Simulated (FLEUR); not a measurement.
# 1 ML Co on Pd(111), fcc site, 4 substrate layers: from one collinear state to anisotropy, exchange couplings and Dzyaloshinskii–Moriya interaction

Wanted: anisotropy, exchange couplings and Dzyaloshinskii–Moriya interaction for 1 ML Co on Pd(111), fcc site, 4 substrate layers, with the cost of each step.

Main program and level: FLEUR MaX-R8.1; LDA (VWN); all-electron FLAPW film, Dirac cores, scalar-relativistic bands.

### Step 1. The structure

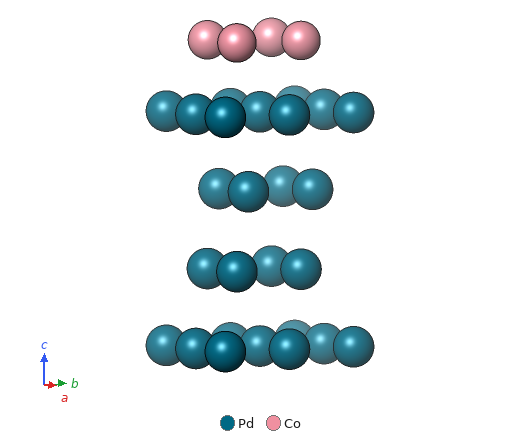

The cell as given, from the side, with the c axis up (palladium blue, cobalt pink). 2×2×1 cells are drawn. Some periodic images of atoms are drawn too.

The cell holds 5 atoms: 4 Pd and 1 Co. Cell: a = 2.753 Å, b = 2.753 Å, c = 22.834 Å, α = 90.0°, β = 90.0°, γ = 120.0°. Pseudomorphic film on a typed substrate lattice, hard-sphere layer spacings, unrelaxed. Vacuum lies along c.

Coordinates:

```xyz
5
Lattice="2.7528 0.0000 0.0000 -1.3764 2.3840 0.0000 0.0000 0.0000 22.8338" Properties=species:S:1:pos:R:3
Pd    0.0000    0.0000    7.0000
Pd    1.3764    0.7947    9.2476
Pd    0.0000    1.5893   11.4952
Pd    0.0000    0.0000   13.7429
Co    1.3764    0.7947   15.8338
```

The settings of this session are cheaper than careful work needs (see the inputs), so it shows what such settings give, not the properties of the crystal.

### Step 2. Self-consistent state

The force theorems are single passes in this state's potential, so it has to be converged first.

No symmetry is used, so that later steps may turn the spins freely; k and −k are joined. FLEUR takes the sheet as a true film: the images along c are dropped, heights are typed in bohr, and the vacuum on both sides is semi-infinite. inpgen writes inp.xml from crystal.txt; cutoffs, mixing, functional, smearing and local orbitals are then set in the file. The k list scf (kpts.xml, not shown) is a Γ-centred 6×6×1 mesh; where the ranks do not divide the number of points, some are split in two of half the weight.

inp.xml

```
<?xml version="1.0" encoding="UTF-8" standalone="no"?>
<fleurInput fleurInputVersion="0.39">
   <comment>
      CoPd4
   </comment>
   <calculationSetup>
      <cutoffs Kmax="3.6" Gmax="14.4" GmaxXC="14.4" numbands="0"/>
      <scfLoop itmax="120" minDistance="0.00002" maxIterBroyd="15" imix="Anderson" alpha="0.03" precondParam="0.0" spinf="2.0" sdNocoIR="T"/>
      <coreElectrons ctail="F" frcor="F" kcrel="0" coretail_lmax="0"/>
      <xcFunctional name="vwn" relativisticCorrections="F"/>
      <magnetism jspins="2" l_noco="F" l_ss="F">
         <qss>0.0 0.0 0.0</qss>
         <mtNocoParams l_mperp="F" l_mtNocoPot="F" l_relaxSQA="F" mag_mixing_scheme="0" mix_RelaxWeightOffD="1.0" l_constrained="F" mix_constr="1.0"/>
         <sourceFreeMag l_sourceFree="F" l_scaleMag="F" mag_scale="1.0"/>
      </magnetism>
      <soc l_soc="F" theta="0.0" phi="0.0" spav="F"/>
      <expertModes spex="0" secvar="F"/>
      <geometryOptimization l_f="F" forcealpha="1.0" forcemix="BFGS" epsdisp="0.00001" epsforce="0.00001"/>
      <ldaU l_linMix="F" mixParam="0.05" spinf="1.0"/>
   </calculationSetup>
   <cell>
      <bzIntegration valenceElectrons="81.0" mode="hist" fermiSmearingEnergy="0.00293995">
         <kPointListSelection listName="scf"/>
         <xi:include xmlns:xi="http://www.w3.org/2001/XInclude" href="kpts.xml"> </xi:include>
      </bzIntegration>
      <xi:include xmlns:xi="http://www.w3.org/2001/XInclude" href="sym.xml"> </xi:include>
      <filmLattice scale="1.0" dVac="22.21" dTilda="24.71">
         <bravaisMatrixFilm>
            <row-1>    5.2019755482385133    -0.0000004337677346</row-1>
            <row-2>   -2.6009873984606005     4.5050431915226197</row-2>
         </bravaisMatrixFilm>
         <vacuumEnergyParameters vacuum="1" spinUp="-.25" spinDown="-.25"/>
         <vacuumEnergyParameters vacuum="2" spinUp="-.25" spinDown="-.25"/>
      </filmLattice>
   </cell>
   <atomSpecies>
      <species name="Palladium (Pd)" element="Pd" atomicNumber="46">
         <mtSphere radius="2.36" gridPoints="781" logIncrement="0.016"/>
         <atomicCutoffs lmax="8" lnonsphr="6"/>
         <electronConfig flipSpins="F">
            <coreConfig>(1s1/2) (2s1/2) (2p1/2) (2p3/2) (3s1/2) (3p1/2) (3p3/2) (4s1/2) (3d3/2) (3d5/2)</coreConfig>
            <valenceConfig>(4p1/2) (4p3/2) (5s1/2) (4d3/2) (4d5/2)</valenceConfig>
            <stateOccupation state="(5s1/2)" spinUp="0.500000" spinDown="0.500000"/>
            <stateOccupation state="(4d3/2)" spinUp="1.800000" spinDown="1.800000"/>
            <stateOccupation state="(4d5/2)" spinUp="2.700000" spinDown="2.700000"/>
         </electronConfig>
         <energyParameters s="5" p="5" d="4" f="4"/>
         <lo type="SCLO" l="1" n="4" eDeriv="0"/>
      </species>
      <species name="Cobalt (Co2.000" element="Co" atomicNumber="27">
         <mtSphere radius="2.36" gridPoints="781" logIncrement="0.016"/>
         <atomicCutoffs lmax="8" lnonsphr="6"/>
         <electronConfig flipSpins="F">
            <coreConfig>(1s1/2) (2s1/2) (2p1/2) (2p3/2)</coreConfig>
            <valenceConfig>(3s1/2) (3p1/2) (3p3/2) (4s1/2) (3d3/2) (3d5/2)</valenceConfig>
            <stateOccupation state="(3d3/2)" spinUp="1.5" spinDown="1.3"/>
            <stateOccupation state="(3d5/2)" spinUp="3.0" spinDown="1.2"/>
         </electronConfig>
         <energyParameters s="4" p="4" d="3" f="4"/>
         <lo type="SCLO" l="0" n="3" eDeriv="0"/>
         <lo type="SCLO" l="1" n="3" eDeriv="0"/>
      </species>
   </atomSpecies>
   <atomGroups>
      <atomGroup species="Palladium (Pd)">
         <filmPos label="                   1">.0000000000 .0000000000 -8.3467353969</filmPos>
         <force calculate="T" relaxXYZ="TTT"/>
         <nocoParams  alpha="0.0" beta="0.0"/>
      </atomGroup>
      <atomGroup species="Palladium (Pd)">
         <filmPos label="                   2">-1.000/3.000 1.000/3.000 -4.0993445045</filmPos>
         <force calculate="T" relaxXYZ="TTT"/>
         <nocoParams  alpha="0.0" beta="0.0"/>
      </atomGroup>
      <atomGroup species="Palladium (Pd)">
         <filmPos label="                   3">1.000/3.000 -1.000/3.000 .1480463879</filmPos>
         <force calculate="T" relaxXYZ="TTT"/>
         <nocoParams  alpha="0.0" beta="0.0"/>
      </atomGroup>
      <atomGroup species="Palladium (Pd)">
         <filmPos label="                   4">.0000000000 .0000000000 4.3954372804</filmPos>
         <force calculate="T" relaxXYZ="TTT"/>
         <nocoParams  alpha="0.0" beta="0.0"/>
      </atomGroup>
      <atomGroup species="Cobalt (Co2.000">
         <filmPos label="                   5">-1.000/3.000 1.000/3.000 8.3467353969</filmPos>
         <force calculate="T" relaxXYZ="TTT"/>
         <nocoParams  alpha="0.0" beta="0.0"/>
      </atomGroup>
   </atomGroups>
   <output dos="F" band="F" slice="F">
      <bandDOS minEnergy="-.5*Htr" maxEnergy="0.5*Htr" sigma="0.015" storeEVData="T"/>
      <plotting iplot="0" polar="F">
         <plot TwoD="T" vec1="  1.0  0.0  0.0" vec2="  0.0  1.0  0.0" vec3="  0.0  0.0  1.0" zero="  0.0  0.0 -0.5" file="plot"/>
      </plotting>
      <moessbauerParams electricFieldGradient="F" isomerShift="F" coreHyperfine="F" valenceHyperfine="F"/>
   </output>
</fleurInput>
```

crystal.txt

```
CoPd4
&input film=T cartesian=F /
2.75276691184  -0.00000022954  0.00000000000
-1.37638325713  2.38396619112  0.00000000000
0.00000000000  0.00000000000  1.00000000000
1.8897261246
1.0 1.0 1.0

5
46 0.00000000000  0.00000000000  -8.34673539689
46 0.66666666667  0.33333333333  -4.09934450447
46 0.33333333333  0.66666666667  0.14804638795
46 0.00000000000  0.00000000000  4.39543728038
27 0.66666666667  0.33333333333  8.34673539689 : 2.000

&kpt div1=6 div2=6 div3=1 gamma=T /
```

Command:

```console
> OMP_NUM_THREADS=1 inpgen -f crystal.txt -nosym -noco > inpgen.log  # inp.xml is then edited as shown
> OMP_NUM_THREADS=1 mpirun -n 4 fleur_MPI > fleur.log
```

Log:

```text
Welcome to FLEUR        (www.flapw.de)
      MaX-Release 8.1          (www.max-centre.eu)

 ========== k-point set info ==========
 Selected k-point list: scf
 k-point list type: mesh
 0 x 0 x 0
 Number of k points: 20

 ------------Calculation Setup---------------------------
 Number of MPI-tasks      :            4
 Number of PE/node        :            4
 Number of OMP-threads    :            1
 k-points in parallel     :            4
 pe's per k-point         :            1
 No of k-point loops      :            5
 Eigenvalue solver        :       lapack
 Number of basis functions:          507
 Approximate size of matrices (H+S) per k-point:         0.008 GB
 --------------------------------------------------------
 Iteration:     1   Distance:      41.64252326 me/bohr^3
 Iteration:     2   Distance:      98.55863929 me/bohr^3
 Iteration:     3   Distance:      35.81512571 me/bohr^3
 Iteration:     4   Distance:      41.41904254 me/bohr^3
 Iteration:     5   Distance:      20.96333741 me/bohr^3
 Iteration:     6   Distance:      12.71698981 me/bohr^3
 Iteration:     7   Distance:      12.72667720 me/bohr^3
 Iteration:     8   Distance:      10.54337598 me/bohr^3
 Iteration:     9   Distance:      11.21512993 me/bohr^3
 Iteration:    10   Distance:       6.36372448 me/bohr^3
[... 44 iterations left out ...]
 Iteration:    55   Distance:       0.00048942 me/bohr^3
 Iteration:    56   Distance:       0.00019654 me/bohr^3
 Iteration:    57   Distance:       0.00006457 me/bohr^3
 Iteration:    58   Distance:       0.00017014 me/bohr^3
 Iteration:    59   Distance:       0.00006299 me/bohr^3
 Iteration:    60   Distance:       0.00005555 me/bohr^3
 Iteration:    61   Distance:       0.00007791 me/bohr^3
 Iteration:    62   Distance:       0.00004593 me/bohr^3
 Iteration:    63   Distance:       0.00002498 me/bohr^3
 Iteration:    64   Distance:       0.00001856 me/bohr^3

 ********************************************************************
 Run finished successfully
 Stop message:
   all done
 ********************************************************************

--- out.xml (last complete iteration) ---
<iteration numberForCurrentRun="   64" overallNumber="   64">
         [... left out ...]
         <bandgap value="0.0000000478" units="eV"/>
         <sumValenceSingleParticleEnergies value="-82.7477616496" units="Htr"/>
         <FermiEnergy value="-0.1829335260" units="Htr"/>
         <valenceDensity>
            <mtCharges spin="1">
               <mtCharge atomType="1" total="7.1843317" s="0.1468443" p="3.0740216" d="3.9495997" f="0.0108868"/>
               <mtCharge atomType="2" total="7.2064339" s="0.1570924" p="3.1070081" d="3.9231143" f="0.0152404"/>
               <mtCharge atomType="3" total="7.2756821" s="0.1573410" p="3.1058523" d="3.9934284" f="0.0150737"/>
               <mtCharge atomType="4" total="7.3969169" s="0.1588856" p="3.1082698" d="4.1109938" f="0.0147943"/>
               <mtCharge atomType="5" total="8.9113912" s="1.1970841" p="3.1159738" d="4.5876221" f="0.0080141"/>
            </mtCharges>
            <mtCharges spin="2">
               <mtCharge atomType="1" total="7.2260402" s="0.1521106" p="3.0765843" d="3.9834075" f="0.0109436"/>
               <mtCharge atomType="2" total="7.2429774" s="0.1578157" p="3.1080981" d="3.9578439" f="0.0152460"/>
               <mtCharge atomType="3" total="7.1910043" s="0.1595628" p="3.1079729" d="3.9045195" f="0.0150430"/>
               <mtCharge atomType="4" total="7.0841981" s="0.1650451" p="3.1176911" d="3.7826822" f="0.0150226"/>
               <mtCharge atomType="5" total="6.9287028" s="1.1991166" p="3.1359434" d="2.5832595" f="0.0078235"/>
            </mtCharges>
            <spinDependentCharge spin="1" total="41.5980516" interstitial="3.5348610" mtSpheres="37.9747559" vacuum1="0.0403643" vacuum2="0.0480704"/>
            <spinDependentCharge spin="2" total="39.4019487" interstitial="3.6255990" mtSpheres="35.6729228" vacuum1="0.0518207" vacuum2="0.0516062"/>
            <totalCharge value="81.0000002958"/>
         </valenceDensity>
         [... left out ...]
         <allElectronCharges>
            <spinDependentCharge spin="1" total="106.5980516" interstitial="3.5393449" mtSpheres="102.9702720" vacuum1="0.0403643" vacuum2="0.0480704"/>
            <spinDependentCharge spin="2" total="104.4019487" interstitial="3.6300932" mtSpheres="100.6684287" vacuum1="0.0518207" vacuum2="0.0516062"/>
            <totalCharge value="211.0000003205"/>
         </allElectronCharges>
         <magneticMomentsInMTSpheres units="muBohr">
            <globalMagMoment atomType="1" vec="0.00000   0.00000  -0.04171"/>
            <localMagMoment atomType="1" vec="0.00000   0.00000  -0.04171"/>
            <globalMagMoment atomType="2" vec="0.00000   0.00000  -0.03654"/>
            <localMagMoment atomType="2" vec="0.00000   0.00000  -0.03654"/>
            <globalMagMoment atomType="3" vec="0.00000   0.00000   0.08468"/>
            <localMagMoment atomType="3" vec="0.00000   0.00000   0.08468"/>
            <globalMagMoment atomType="4" vec="0.00000   0.00000   0.31273"/>
            <localMagMoment atomType="4" vec="0.00000   0.00000   0.31273"/>
            <globalMagMoment atomType="5" vec="0.00000   0.00000   1.98269"/>
            <localMagMoment atomType="5" vec="0.00000   0.00000   1.98269"/>
         </magneticMomentsInMTSpheres>
         <moessbauerParams unitsHFF="kG" unitsIS="e/bohr^3" unitsEFG="Htr/bohr^2">
         </moessbauerParams>
         <totalEnergy value="   -21560.4874137076" units="Htr">
            <sumOfEigenvalues value="   -12953.6247310075">
               <coreElectrons value="-12870.8769693579"/>
               <valenceElectrons value="-82.7477616496"/>
            </sumOfEigenvalues>
            <densityCoulombPotentialIntegral value="-34607.5231119523"/>
            <densityEffectivePotentialIntegral value="-35422.6579461892"/>
            <chargeDenXCDenIntegral value="-614.9109824936"/>
            <FockExchangeEnergyValence value="0.0000000000"/>
            <FockExchangeEnergyCore value="0.0000000000"/>
            <atomTypeDependentContributions atomType="1">
               <electronNucleiInteractionDifferentMTs value="6098.7311822236"/>
               <MadelungTerm value="-11.8282179391"/>
            </atomTypeDependentContributions>
            <atomTypeDependentContributions atomType="2">
               <electronNucleiInteractionDifferentMTs value="6098.9913413167"/>
               <MadelungTerm value="-11.2474358113"/>
            </atomTypeDependentContributions>
            <atomTypeDependentContributions atomType="3">
               <electronNucleiInteractionDifferentMTs value="6099.2272600245"/>
               <MadelungTerm value="-11.0120932553"/>
            </atomTypeDependentContributions>
            <atomTypeDependentContributions atomType="4">
               <electronNucleiInteractionDifferentMTs value="6099.3557063098"/>
               <MadelungTerm value="-10.6908927035"/>
            </atomTypeDependentContributions>
            <atomTypeDependentContributions atomType="5">
               <electronNucleiInteractionDifferentMTs value="1665.1889083078"/>
               <MadelungTerm value="-4.5750525279"/>
            </atomTypeDependentContributions>
            <tkbTimesEntropy value="0.0064070538"/>
            <freeEnergy value="-21560.4938207613"/>
            <extrapolationTo0K value="-21560.4906172345"/>
         </totalEnergy>
         <densityConvergence units="me/bohr^3">
            <chargeDensity spin="1" distance="0.0000052975"/>
            <chargeDensity spin="2" distance="0.0000167469"/>
            <overallChargeDensity distance="0.0000185624"/>
            <spinDensity distance="0.0000165069"/>
         </densityConvergence>
      </iteration>
```

Run time: 4.2 min. Hardware: 4 MPI ranks of Intel Xeon Platinum 8375C at 2.90GHz (Ice Lake), shared host; peak memory 1.3 GiB.

Spin moment in the muffin-tin sphere by atom:

| atom | spin moment in the muffin-tin sphere (μB) |
| --- | --- |
| Pd1 | -0.04 |
| Pd2 | -0.04 |
| Pd3 | 0.08 |
| Pd4 | 0.31 |
| Co5 | 1.98 |

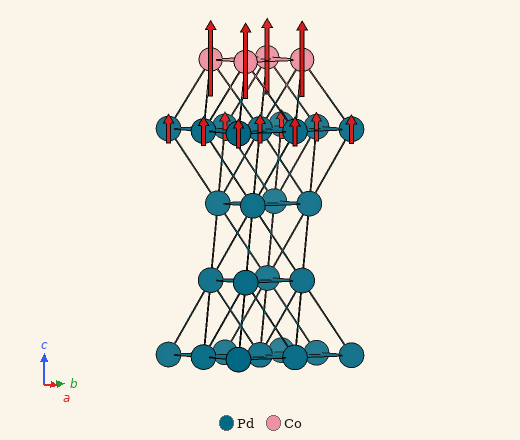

Spin moment in the muffin-tin sphere as arrows, the longest 1.98 μB. Up and down stand for the sign. Arrows give size and sign along the axis of quantisation, drawn up and down the page. Each arrow also spans its atom, so small moments look longer than they are. 2×2×1 cells are drawn. Some periodic images of atoms are drawn too.

Numbers from this step:

* free energy: -586690.9250 eV
* program's band gap on this mesh (in a metal only a level spacing): 4.78e-8 eV
* magnetization: 2.196 μB
* final state: ferromagnetic

After 64 cycles the largest moment stands at 1.98 μB.

### Step 3. Energy against the direction of the moments

Anisotropy is a small difference, so it is taken from sums over occupied states at a frozen potential, where most errors cancel.

One pass with spin–orbit coupling for each direction, from the saved density. The k list mae (kpts.xml, not shown) is a Γ-centred 27×27×1 mesh.

Edit inp.xml of step 2 so:

```diff
@@ -6,4 +6,4 @@
    <calculationSetup>
-      <cutoffs Kmax="3.6" Gmax="14.4" GmaxXC="14.4" numbands="0"/>
-      <scfLoop itmax="120" minDistance="0.00002" maxIterBroyd="15" imix="Anderson" alpha="0.03" precondParam="0.0" spinf="2.0" sdNocoIR="T"/>
+      <cutoffs Kmax="3.6" Gmax="14.4" GmaxXC="14.4" numbands="201"/>
+      <scfLoop itmax="1" minDistance="0.00002" maxIterBroyd="15" imix="Anderson" alpha="0.03" precondParam="0.0" spinf="2.0" sdNocoIR="T"/>
       <coreElectrons ctail="F" frcor="F" kcrel="0" coretail_lmax="0"/>
@@ -15,3 +15,3 @@
       </magnetism>
-      <soc l_soc="F" theta="0.0" phi="0.0" spav="F"/>
+      <soc l_soc="T" theta="0.0" phi="0.0" spav="F"/>
       <expertModes spex="0" secvar="F"/>
@@ -22,3 +22,3 @@
       <bzIntegration valenceElectrons="81.0" mode="hist" fermiSmearingEnergy="0.00293995">
-         <kPointListSelection listName="scf"/>
+         <kPointListSelection listName="mae"/>
          <xi:include xmlns:xi="http://www.w3.org/2001/XInclude" href="kpts.xml"> </xi:include>
@@ -97,2 +97,5 @@
    </output>
+   <forceTheorem>
+      <MAE theta="0.0 1.5707963 1.5707963" phi="0.0 0.0 1.5707963"/>
+   </forceTheorem>
 </fleurInput>
```

Command:

```console
> OMP_NUM_THREADS=1 mpirun -n 4 fleur_MPI -warn_only > fleur.log
```

Log:

```text
[banner, memory and clock lines left out]
Welcome to FLEUR        (www.flapw.de)
      MaX-Release 8.1          (www.max-centre.eu)

 ========== k-point set info ==========
 Selected k-point list: mae
 k-point list type: mesh
 0 x 0 x 0
 Number of k points: 732

 [... set-up left out ...]
 ********************************************************************
 Run finished successfully
 Stop message:
   Forcetheorem MAE
 ********************************************************************

--- out.xml (force theorem) ---
<Forcetheorem_MAE Angles="3" units="Htr">
            <Angle theta="0.0000000" phi="0.0000000" ev-sum="-82.768380571"/>
            <Angle theta="1.5707963" phi="0.0000000" ev-sum="-82.768370421"/>
            <Angle theta="1.5707963" phi="1.5707963" ev-sum="-82.768370439"/>
         </Forcetheorem_MAE>
```

The job ended after 9.2 min (4 MPI ranks; peak memory 5.2 GiB).

Anisotropy energies, by row:

| axis | x | y | z | band energy less the first axis' (meV a cell) |
| --- | --- | --- | --- | --- |
| z | 0 | 0 | 1 | 0 |
| x | 1 | 0 | 0 | 0.2762 |
| y | 0 | 1 | 0 | 0.2757 |

Shape anisotropy is not in these numbers.

(Continued in part 2 of 3.)

[Logs and program files are shortened in this print: banners, set-up blocks, solver, clock and traceback lines can be left out without a mark of their own.]

[Logs are printed without paths, hosts, clocks, repeated set-up lines and the standing remarks that a program may print on its own settings, such as how far it seeks lower states.]

[Hosts, paths, dates, database ids (printed as entryN), source tags and the programs' standing remarks are cut or masked in the printed files.]

[Where a cell is said to come from a database of computed structures, the database is the Materials Project.]
